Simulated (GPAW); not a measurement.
# BaTiO3 (P4mm): the Ti K absorption edge, part 2 of 4

How does the Ti K edge of BaTiO3 (P4mm) move when the bonds are compressed or stretched?

GPAW 26.7.0; X-ray absorption from dipole matrix elements to empty bands, plane-wave PAW LDA.

So far. Step 2 (Ground state of the crystal): The mesh shows a gap of 1.72 eV, so the hole is first treated in a charged cell, without the excited electron.

The database entry behind the starting cell differs from later determinations by our own check (c/a about 0.6 % short), so it need not match the best structure at ambient conditions.

**4. Spectrum with FCH, Ti atom 2**

The holes are 5.7 Å apart. In GPAW the data set carries the hole's charge, so charge=0 means a charged cell and charge=-1 a neutral one. The excited electron is left out and a uniform background balances the charge. After the field has converged, empty bands are computed with the density fixed and the dipole matrix elements are summed.

The absorber has 1 O at 1.89 Å, 4 O at 2.00 Å and 1 O at 2.13 Å (distorted octahedral, site symmetry 4mm).

xas.py

```python
import numpy as np
from ase import Atoms
from ase.parallel import parprint, paropen
from gpaw import GPAW, PW, FermiDirac, Mixer, MixerDif, setup_paths
from gpaw.test import gen
setup_paths.insert(0, '.')
gen('Ti', name='fch1s', xcname='LDA', corehole=(1, 0, 1), write_xml=True)
from gpaw.mpi import world
world.barrier()

atoms = Atoms('Ba2Ti2O6',
    cell=[[-3.9998, 3.9998, 0],
     [-3.9998, -3.9998, 0],
     [3.9998, 0, 4.018]],
    scaled_positions=[[0, 0, 0],
     [0.5, 0.5, 0],
     [0.245, 0.745, 0.49],
     [0.745, 0.245, 0.49],
     [0.5085, 0.0085, 0.517],
     [0.0085, 0.5085, 0.517],
     [0.0085, 0.0085, 0.517],
     [0.5085, 0.5085, 0.517],
     [0.0095, 0.5095, 0.019],
     [0.5095, 0.0095, 0.019]],
    pbc=True)
atoms.calc = calc = GPAW(legacy_gpaw=True, mode=PW(500, force_complex_dtype=True), xc='LDA', setups={2: 'fch1s'},
    kpts={'size': (4, 4, 4), 'gamma': True}, occupations=FermiDirac(0.02),
    charge=0, mixer=Mixer(0.1, 5, 50), maxiter=150,
    convergence={'density': 0.0001, 'eigenstates': 1e-6}, txt='scf.txt')
energy = atoms.get_potential_energy() + calc.get_reference_energy()
ef = calc.get_fermi_level()
out = dict(energy=energy, fermi=ef, forces=atoms.get_forces().tolist())
parprint(f'all-electron energy {energy:.4f} eV, Fermi level {ef:.4f} eV')
ev = np.array([[calc.get_eigenvalues(k, s) for k in range(len(calc.get_ibz_k_points()))] for s in range(calc.get_number_of_spins())])
out['homo'], out['lumo'], out['counts'] = ev[ev < ef].max(), ev[ev > ef].min(), sorted(set((ev < ef).sum((0, 2)).tolist()))
out['filled'] = (ev[:, 0] < ef).sum(1).tolist()

from ase.units import Ha
from gpaw.xas import dipole_matrix_elements
nb = int(calc.get_number_of_electrons() / 2) + 90
top, nb = nb, nb + 8 + nb // 12
nscf = calc.fixed_density(kpts={'size': (6, 6, 6), 'gamma': True}, nbands=nb,
    convergence={'bands': top, 'eigenstates': 5e-3}, maxiter=60, txt='nscf.txt')
cell = atoms.cell.array
ops = [cell.T @ U.T @ np.linalg.inv(cell.T) for U in nscf.wfs.kd.symmetry.op_scc]
filled = [40]  # bands filled in the ground state, by spin
E = np.arange(-6, 34, 0.1)
fwhm = np.interp(E, [4, 25], [0.94, 3.5])
Y, X, zero, highest = 0, 0, 1e9, 1e9
for spin in range(nscf.get_number_of_spins()):
    wfs = nscf.wfs
    mine = wfs.bd.get_slice()  # this rank's bands
    A = dipole_matrix_elements(wfs.setups[2])
    eps = np.zeros((wfs.kd.nibzkpts, nb))
    d = np.zeros((3, A.shape[1], wfs.kd.nibzkpts, nb), complex)
    for kpt in wfs.kpt_u:
        if kpt.s == spin and 2 in kpt.P_ani:
            eps[kpt.k, mine] = kpt.eps_n * Ha
            d[:, :, kpt.k, mine] = (kpt.weight * wfs.nspins / 2) ** 0.5 * np.inner(A, kpt.P_ani[2])
    world.sum(eps)
    world.sum(d)
    T = np.einsum('amkn,bmkn->abkn', d, d.conj()).real
    T = sum(np.einsum('ai,ijkn,bj->abkn', R, T, R) for R in ops) / len(ops)
    empty = np.ones_like(eps, bool) & (np.arange(nb) >= filled[spin])
    zero, highest = min(zero, eps[empty].min()), min(highest, eps[:, top - 1].min())
    lines = [(eps, T, empty)] if spin == 0 else lines + [(eps, T, empty)]
for eps, T, empty in lines:
    f = np.einsum('aakn->akn', T).reshape(3, -1)
    x = eps.ravel() - zero
    w = np.interp(x, E, fwhm) / 2.35482
    g = np.exp(-0.5 * ((E[:, None] - x) / w) ** 2) / (w * (2 * np.pi) ** 0.5)
    Y = Y + (f * empty.ravel()) @ g.T
    X = X + (f * ~empty.ravel()) @ g.T
out.update(E=E.round(2).tolist(), xas=Y.tolist(), xes=X.tolist(), zero=zero, valid=highest - zero, nk=len(eps), nb=nb)
for i in range(0, len(E), 10):
    parprint(f'{E[i]:7.2f}', *(f'{v:10.3e}' for v in Y[:, i]))
import json
with paropen('out.json', 'w') as f:
    json.dump(out, f)
```

Run with:

```console
$ OMP_NUM_THREADS=1 mpirun -n 4 gpaw python xas.py
```

Numbers of over 12 decimals in the logs are rounded to 6 here.

Log:

```text
Input parameters:
  convergence: {density: 0.0001,
                eigenstates: 1e-06}
  kpts: {gamma: True,
         size: (4, 4, 4)}
  maxiter: 150
  mixer: {backend: pulay,
          beta: 0.1,
          method: separate,
          nmaxold: 5,
          weight: 50}
  mode: {ecut: 500.0,
         force_complex_dtype: True,
         name: pw}
  occupations: {fixmagmom: False,
                name: fermi-dirac,
                width: 0.02}
  setups: {2: fch1s}

Initialize ...

[... PAW data sets ...]

Reference energy: -495748.554291  # eV

Spin-paired calculation

[... convergence settings ...]
Symmetries present (total): 4
  [... symmetry matrices ...]

64 k-points: 4 x 4 x 4 Monkhorst-Pack grid + [1/8,1/8,1/8]
18 k-points in the irreducible part of the Brillouin zone
       k-points in crystal coordinates                weights
   0:     0.00000000    0.00000000    0.00000000          1/64
   1:     0.00000000    0.00000000    0.25000000          2/64
   2:     0.00000000    0.00000000    0.50000000          1/64
   3:     0.00000000    0.25000000    0.00000000          4/64
   4:     0.00000000    0.25000000    0.50000000          4/64
   5:     0.00000000    0.50000000    0.25000000          2/64
   6:     0.00000000    0.50000000    0.50000000          2/64
   7:     0.25000000    0.00000000    0.00000000          4/64
   8:     0.25000000    0.00000000    0.50000000          4/64
   9:     0.25000000    0.25000000   -0.25000000          4/64
          ...
  17:     0.50000000    0.50000000    0.50000000          2/64

Wave functions: Plane wave expansion
  Cutoff energy: 500.000 eV
  Number of coefficients (min, max): 3252, 3287
  Pulay-stress correction: 0.000000 eV/Ang^3 (de/decut=0.000000)
  Using FFTW library
  Wavefunction extrapolation:
    Improved wavefunction reuse through dual PAW basis

Occupation numbers: Fermi-Dirac:
  width: 0.0200  # eV

Eigensolver
   Davidson(niter=2)

Densities:
  Coarse grid: 30*30*30 grid
  Fine grid: 60*60*60 grid
  Total Charge: 1.000000

Density mixing:
  Method: separate
  Backend: pulay
  Linear mixing parameter: 0.1
  old densities: 5
  Width of damping distribution: 1.1
  Damping of long wavelength oscillations: 50

[... Hamiltonian set-up ...]
Number of atoms: 10
Number of atomic orbitals: 60
Number of bands in calculation: 52
Number of valence electrons: 80
Bands to converge: occupied

... initialized

Initializing position-dependent things.

Density initialized from atomic densities
Creating initial wave functions:
  52 bands from LCAO basis set

               Ti   O
              O        O
            Ti O O
         Ba       Ba
            O

Atomic positions and initial magnetic moments

Positions:
   0 Ba     0.000000    0.000000    0.000000    ( 0.0000,  0.0000,  0.0000)
   1 Ba    -3.999800    0.000000    0.000000    ( 0.0000,  0.0000,  0.0000)
   2 Ti    -1.999900   -1.999900    1.968820    ( 0.0000,  0.0000,  0.0000)
   3 Ti    -1.999900    1.999900    1.968820    ( 0.0000,  0.0000,  0.0000)
   4 O      0.000000    1.999900    2.077306    ( 0.0000,  0.0000,  0.0000)
   5 O      0.000000   -1.999900    2.077306    ( 0.0000,  0.0000,  0.0000)
   6 O      1.999900   -0.000000    2.077306    ( 0.0000,  0.0000,  0.0000)
   7 O     -1.999900   -0.000000    2.077306    ( 0.0000,  0.0000,  0.0000)
   8 O     -1.999900   -1.999900    0.076342    ( 0.0000,  0.0000,  0.0000)
   9 O     -1.999900    1.999900    0.076342    ( 0.0000,  0.0000,  0.0000)

Unit cell:
           periodic     x           y           z      points  spacing
  1. axis:    yes   -3.999800    3.999800    0.000000    30     0.1542
  2. axis:    yes   -3.999800   -3.999800    0.000000    30     0.1542
  3. axis:    yes    3.999800    0.000000    4.018000    30     0.1339

  Lengths:   5.656571   5.656571   5.669455
  Angles:  119.924854 119.924854  90.000000

Effective grid spacing dv^(1/3) = 0.1682

iter:   1  -113.895256
iter:   2  -108.202078   -0.97  -1.03
iter:   3  -105.062555   -1.26  -1.10
iter:   4  -104.430383   -1.25  -1.32
iter:   5  -104.175112   -2.22  -1.51
iter:   6  -104.358869   -1.91  -1.57
iter:   7  -104.098948   -2.29  -1.76
iter:   8  -104.017266   -2.80  -2.08
iter:   9  -104.010870   -3.23  -2.38
iter:  10  -104.010487c  -3.98  -2.64
iter:  11  -104.009562c  -4.59  -2.84
iter:  12  -104.009123c  -4.94  -2.97
iter:  13  -104.009206c  -5.05  -3.14
iter:  14  -104.009151c  -5.41  -3.48
iter:  15  -104.009145c  -6.79c -3.80
iter:  16  -104.009140c  -6.85c -3.83
iter:  17  -104.009138c  -6.92c -3.98
iter:  18  -104.009138c  -7.17c -4.19c

Converged after 18 iterations.

Dipole moment: (3.829023, 0.108071, -5.414386) |e|*Ang

Energy contributions relative to reference atoms: (reference = -495748.554291)

Kinetic:        +17.427531
Potential:      -45.764248
External:        +0.000000
XC:             -75.679600
Entropy (-ST):   -0.000000
Local:           +0.007179
SIC:             +0.000000
--------------------------
Free energy:   -104.009138
Extrapolated:  -104.009138

Showing only first 2 kpts
 Kpt  Band  Eigenvalues  Occupancy
  0    38      6.88801    2.00000
  0    39      6.95134    2.00000
  0    40      7.60963    0.00000
  0    41      7.86661    0.00000

  1    38      6.44369    2.00000
  1    39      6.92951    2.00000
  1    40      7.60603    0.00000
[...]
Fermi level: 7.27195

Gap: 0.655 eV
Transition (v -> c):
  (s=0, k=0, n=39, [0.00, 0.00, 0.00]) -> (s=0, k=1, n=40, [0.00, 0.00, 0.25])
Direct/indirect transitions are different
Direct gap: 0.658 eV
Transition at: (s=0, k=0, n=39, [0.00, 0.00, 0.00])

Forces in eV/Ang:
  0 Ba    0.00000    0.00000    0.05817
  1 Ba    0.00000    0.00000    0.05817
  2 Ti    0.00000    0.00000   -0.79078
  3 Ti    0.00000    0.00000   -0.70619
  4 O     1.18900    0.00000   -0.14777
  5 O    -1.18900   -0.00000   -0.14777
  6 O     0.00000    1.18900   -0.14777
  7 O    -0.00000   -1.18900   -0.14777
  8 O     0.00000    0.00000    2.03818
  9 O     0.00000   -0.00000   -0.07096
Scalar-relativistic atomic LDA calculation for Ti (Titanium, Z=22)
Core hole in 1s state (1s occupation: 1.0)
600 radial gridpoints.
|------------------------------------------------|
|------------------------------------------------|
[... the atom generator's iteration count ...]

Energy contributions:
-------------------------
Kinetic:     +672.671614
XC:           -34.028348
Potential:  -1307.172598
-------------------------
Total:       -668.529332

state      eigenvalue         ekin         rmax
-----------------------------------------------
1s^1.0 :  -187.828620   240.500426        0.045
2s^2.0 :   -22.002726    43.832967        0.262
2p^6.0 :   -18.989232    43.629197        0.209
3s^2.0 :    -2.983269     9.467322        0.829
3p^6.0 :    -2.108060     8.391345        0.840
3d^2.0 :    -0.666650     5.344221        0.850
4s^2.0 :    -0.460559     1.379460        2.509
4p^0.0 :    -0.300118     0.992184        2.957
-----------------------------------------------
(units: Bohr and Hartree)

Generating PAW setup
Kinetic energy of the core from tauc = 593.006444694578
Cutoffs:
rc(s)=2.400
rc(p)=2.000
rc(d)=2.000
rc(vbar)=1.800
rc(comp)=2.300
rc(nct)=2.400

Kinetic energy of the core states: 589.941539
Charge: 1.0
Core electrons: 9.0
Valence electrons: 12.0
Pseudo-core charge: 0.000000
Shape function alpha=1.890
Pseudo-electron charge 5.350237
state    eigenvalue         norm
--------------------------------
3s(2) :    -2.983269     0.223229
4s(2) :    -0.460559     1.020774
3p(6) :    -2.108060     0.336604
4p(0) :    -0.300118     0.967107
3d(2) :    -0.666650     0.421304
*d    :     0.333350
--------------------------------

Diagonalizing with gridspacing h=0.050

state   all-electron     PAW
-------------------------------
3s:      -2.983269    -2.983558
3p:      -2.108060    -2.108705
3d:      -0.666650    -0.667242
*f:                   -0.026873
-------------------------------
all-electron energy -495852.5634 eV, Fermi level 7.2719 eV
[...]
31.00  4.436e-07  4.436e-07  4.233e-07
  32.00  4.316e-07  4.316e-07  4.130e-07
  33.00  4.269e-07  4.269e-07  4.060e-07
```

It took 2.1 min on 4 MPI ranks of Arm Neoverse V2, shared host; peak memory 0.45 GiB.

The Ti K spectrum, Ti atom 2, full core hole (charged cell) (energy from the lowest empty level; intensity scaled to a mean of 1 over the first 20 eV; polarised curves are means over the symmetry-equivalent atoms):

| E (eV) | isotropic | ε ⊥ c | ε ∥ c |
| --- | --- | --- | --- |
| -2.0 | 0.00 | 0.00 | 0.00 |
| -0.5 | 0.00 | 0.00 | 0.00 |
| 1.0 | 0.01 | 0.01 | 0.01 |
| 2.5 | 0.25 | 0.13 | 0.48 |
| 4.0 | 0.03 | 0.02 | 0.04 |
| 5.5 | 0.62 | 0.58 | 0.69 |
| 7.0 | 0.16 | 0.17 | 0.14 |
| 8.5 | 0.21 | 0.21 | 0.20 |
| 10.0 | 0.16 | 0.16 | 0.15 |
| 11.5 | 0.38 | 0.37 | 0.39 |
| 13.0 | 1.83 | 1.76 | 1.99 |
| 14.5 | 2.70 | 2.69 | 2.72 |
| 16.0 | 2.39 | 2.43 | 2.29 |
| 17.5 | 2.05 | 2.08 | 1.98 |
| 19.0 | 2.27 | 2.32 | 2.18 |
| 20.5 | 2.22 | 2.28 | 2.10 |
| 22.0 | 1.84 | 1.89 | 1.74 |
| 23.5 | 1.86 | 1.90 | 1.78 |
| 25.0 | 2.06 | 2.09 | 1.99 |
| 26.5 | 2.16 | 2.20 | 2.09 |
| 28.0 | 1.97 | 2.01 | 1.90 |
| 29.5 | 1.55 | 1.58 | 1.48 |
| 31.0 | 1.29 | 1.31 | 1.25 |

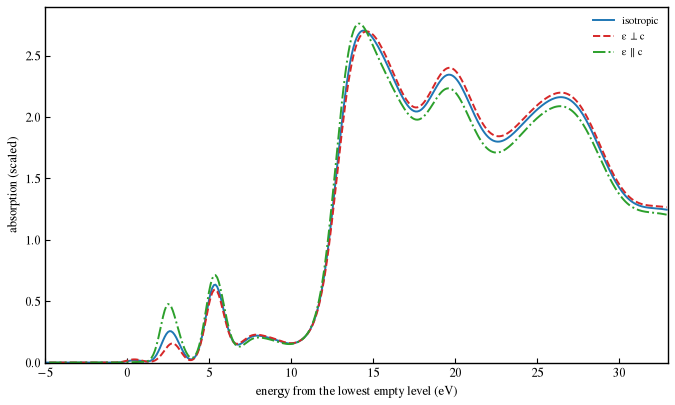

The Ti K edge, Ti atom 2, full core hole (charged cell): main maxima at 14.4, 19.6 and 26.4 eV.

Main maxima below 30 eV (height): 2.6 eV (0.26), 5.4 eV (0.63), 7.9 eV (0.22), 14.4 eV (2.70), 19.6 eV (2.34) and 26.4 eV (2.16). A K edge sees empty p states. The first eV above the zero hold little dipole weight, as the lowest empty bands are of d character; the main edge, of 4p character, rises through 0.6 near 12 eV above the zero.

The hole costs E(hole) − E(ground) = 4963.17 eV, and the lowest empty level of the hole cell on the spectrum's mesh lies at 7.61 eV, which puts the zero at 4970.77 eV. One term is added: -22.68 eV, since the hole is spin-paired here and a spin-polarised one costs that much less in the free atom (computed apart). The photon energy is then 4948.09 eV. The tabulated edge of the element is 4966 eV. The functional and the charged cell's background leave an error in such absolute values: in the free atom LDA prices this hole 13.2 eV below PBE (computed apart), and PBE is itself good to a few eV.

**5. Supercell without a hole, the energy reference**

The cell changes for the next run, so it gets a reference energy of its own.

The cell differs from the one that the last finished run ended in (a 5.657 → 5.541 Å, b 5.657 → 5.541 Å, c 5.669 → 5.554 Å).

scf.py

```python
import numpy as np
from ase import Atoms
from ase.parallel import parprint, paropen
from gpaw import GPAW, PW, FermiDirac, Mixer, MixerDif, setup_paths
from gpaw.test import gen
setup_paths.insert(0, '.')
gen('Ti', name='nch1s', xcname='LDA', corehole=(1, 0, 0), write_xml=True)
from gpaw.mpi import world
world.barrier()

atoms = Atoms('Ba2Ti2O6',
    cell=[[-3.91814852, 3.91814852, 0],
     [-3.91814852, -3.91814852, 0],
     [3.91814852, 0, 3.93597698]],
    scaled_positions=[[0, 0, 0],
     [0.5, 0.5, 0],
     [0.245, 0.745, 0.49],
     [0.745, 0.245, 0.49],
     [0.5085, 0.0085, 0.517],
     [0.0085, 0.5085, 0.517],
     [0.0085, 0.0085, 0.517],
     [0.5085, 0.5085, 0.517],
     [0.0095, 0.5095, 0.019],
     [0.5095, 0.0095, 0.019]],
    pbc=True)
atoms.calc = calc = GPAW(legacy_gpaw=True, mode=PW(500, force_complex_dtype=True), xc='LDA', setups={2: 'nch1s'},
    kpts={'size': (4, 4, 4), 'gamma': True}, occupations=FermiDirac(0.02),
    charge=0, mixer=Mixer(0.1, 5, 50), maxiter=150,
    convergence={'density': 0.0001, 'eigenstates': 1e-6}, txt='scf.txt')
energy = atoms.get_potential_energy() + calc.get_reference_energy()
ef = calc.get_fermi_level()
out = dict(energy=energy, fermi=ef, forces=atoms.get_forces().tolist())
parprint(f'all-electron energy {energy:.4f} eV, Fermi level {ef:.4f} eV')
ev = np.array([[calc.get_eigenvalues(k, s) for k in range(len(calc.get_ibz_k_points()))] for s in range(calc.get_number_of_spins())])
out['homo'], out['lumo'], out['counts'] = ev[ev < ef].max(), ev[ev > ef].min(), sorted(set((ev < ef).sum((0, 2)).tolist()))
out['filled'] = (ev[:, 0] < ef).sum(1).tolist()
import json
with paropen('out.json', 'w') as f:
    json.dump(out, f)
```

Run with:

```console
$ OMP_NUM_THREADS=1 mpirun -n 4 gpaw python scf.py
```

Log:

```text
Input parameters:
  convergence: {density: 0.0001,
                eigenstates: 1e-06}
  kpts: {gamma: True,
         size: (4, 4, 4)}
  maxiter: 150
  mixer: {backend: pulay,
          beta: 0.1,
          method: separate,
          nmaxold: 5,
          weight: 50}
  mode: {ecut: 500.0,
         force_complex_dtype: True,
         name: pw}
  occupations: {fixmagmom: False,
                name: fermi-dirac,
[...]
4s(2) :    -0.168799     0.990650
3p(6) :    -1.425558     0.436626
4p(0) :    -0.056429     0.981035
3d(2) :    -0.164024     0.588737
*d    :     0.835976
--------------------------------

Diagonalizing with gridspacing h=0.050

state   all-electron     PAW
-------------------------------
3s:      -2.287902    -2.288205
3p:      -1.425558    -1.426242
3d:      -0.164024    -0.164519
*f:                    0.065395
-------------------------------
all-electron energy -500815.7765 eV, Fermi level 8.8188 eV
[key lines of the parts left out:]
Converged after 15 iterations.
Dipole moment: (3.648455, -0.000000, -5.204582) |e|*Ang
Free energy:    -84.882830
Fermi level: 8.81880
```

Wall time 26 s (4 MPI ranks); peak memory 0.26 GiB.

Reference energy: -500815.776 eV with the cores included.

**6. Spectrum with FCH, Ti atom 2**

Shorter bonds are expected to push antibonding states and scattering resonances up, and longer ones down; the cell is scaled to test that.

Changed against the first core-hole run: volume scale from 1 to 0.94.

Edit xas.py of step 4 so:

```diff
@@ -11,5 +11,5 @@
 atoms = Atoms('Ba2Ti2O6',
-    cell=[[-3.9998, 3.9998, 0],
-     [-3.9998, -3.9998, 0],
-     [3.9998, 0, 4.018]],
+    cell=[[-3.91814852, 3.91814852, 0],
+     [-3.91814852, -3.91814852, 0],
+     [3.91814852, 0, 3.93597698]],
     scaled_positions=[[0, 0, 0],
@@ -39,3 +39,3 @@
 from gpaw.xas import dipole_matrix_elements
-nb = int(calc.get_number_of_electrons() / 2) + 90
+nb = int(calc.get_number_of_electrons() / 2) + 85
 top, nb = nb, nb + 8 + nb // 12
```

Run with:

```console
$ OMP_NUM_THREADS=1 mpirun -n 4 gpaw python xas.py
```

Log:

```text
Input parameters:
  convergence: {density: 0.0001,
                eigenstates: 1e-06}
  kpts: {gamma: True,
         size: (4, 4, 4)}
  maxiter: 150
  mixer: {backend: pulay,
          beta: 0.1,
          method: separate,
          nmaxold: 5,
          weight: 50}
  mode: {ecut: 500.0,
         force_complex_dtype: True,
         name: pw}
  occupations: {fixmagmom: False,
                name: fermi-dirac,
[...]
*d    :     0.333350
--------------------------------

Diagonalizing with gridspacing h=0.050

state   all-electron     PAW
-------------------------------
3s:      -2.983269    -2.983558
3p:      -2.108060    -2.108705
3d:      -0.666650    -0.667242
*f:                   -0.026873
-------------------------------
all-electron energy -495853.6805 eV, Fermi level 8.0669 eV
[...]
32.00  4.409e-07  4.409e-07  4.169e-07
  33.00  4.304e-07  4.304e-07  4.084e-07
[key lines of the parts left out:]
Converged after 17 iterations.
Dipole moment: (3.677794, 0.088982, -5.202018) |e|*Ang
Free energy:   -105.126162
Fermi level: 8.06688
```

The job ended after 1.7 min (4 MPI ranks; peak memory 0.44 GiB).

| E (eV) | first run | this run |
| --- | --- | --- |
| -2.0 | 0.00 | 0.00 |
| -1.0 | 0.00 | 0.00 |
| 0.0 | 0.01 | 0.01 |
| 1.0 | 0.01 | 0.02 |
| 2.0 | 0.12 | 0.06 |
| 3.0 | 0.21 | 0.30 |
| 4.0 | 0.03 | 0.05 |
| 5.0 | 0.51 | 0.22 |
| 6.0 | 0.37 | 0.71 |
| 7.0 | 0.16 | 0.23 |
| 8.0 | 0.22 | 0.20 |
| 9.0 | 0.19 | 0.20 |
| 10.0 | 0.16 | 0.15 |
| 11.0 | 0.23 | 0.17 |
| 12.0 | 0.69 | 0.40 |
| 13.0 | 1.83 | 1.32 |
| 14.0 | 2.64 | 2.50 |
| 15.0 | 2.64 | 2.77 |
| 16.0 | 2.39 | 2.57 |
| 17.0 | 2.12 | 2.34 |
| 18.0 | 2.07 | 2.24 |
| 19.0 | 2.27 | 2.34 |
| 20.0 | 2.32 | 2.49 |
| 21.0 | 2.07 | 2.40 |
| 22.0 | 1.84 | 2.11 |
| 23.0 | 1.81 | 1.90 |
| 24.0 | 1.93 | 1.91 |
| 25.0 | 2.06 | 2.06 |
| 26.0 | 2.15 | 2.25 |
| 27.0 | 2.14 | 2.39 |
| 28.0 | 1.97 | 2.43 |
| 29.0 | 1.69 | 2.27 |
| 30.0 | 1.43 | 1.94 |
| 31.0 | 1.29 | 1.59 |
| 32.0 | 1.26 | 1.40 |

The scaled spectrum changes by 14 % r.m.s. The highest intensity below 24 eV goes from 14.4 eV (2.70) to 14.8 eV (2.78).

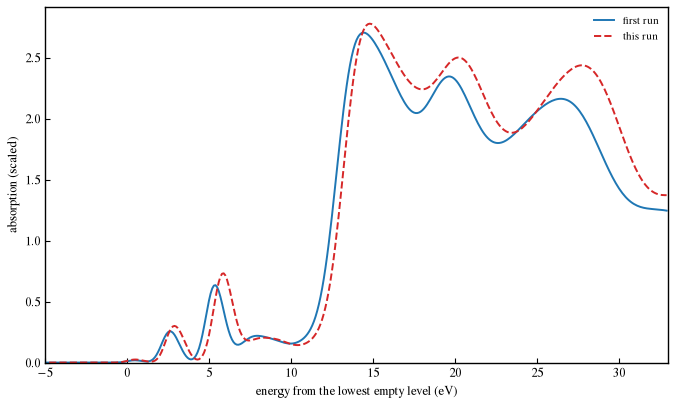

The effect of the change (volume scale from 1 to 0.94).

The photon energy of the zero moves by -0.23 eV.

(Part 2 of 4 ends here.)

[Banner, clock and machine lines of the logs are left out without a mark of their own.]

[Logs are printed without paths, hosts, clocks, repeated set-up lines and the standing remarks that a program may print on its own settings, such as how far it seeks lower states.]

[Hosts, paths, dates, database ids (printed as entryN), source tags and the programs' standing remarks are cut or masked in the printed files.]

[Lists of maxima count a maximum above −3 eV only where it reaches 4 % of the highest in the window and stands out from its surroundings by 2 % of it (1.5 % where it reaches 55 %); shoulders and weaker maxima are passed over, and of the rest the first, up to two pre-edge ones and the few strongest are named.]
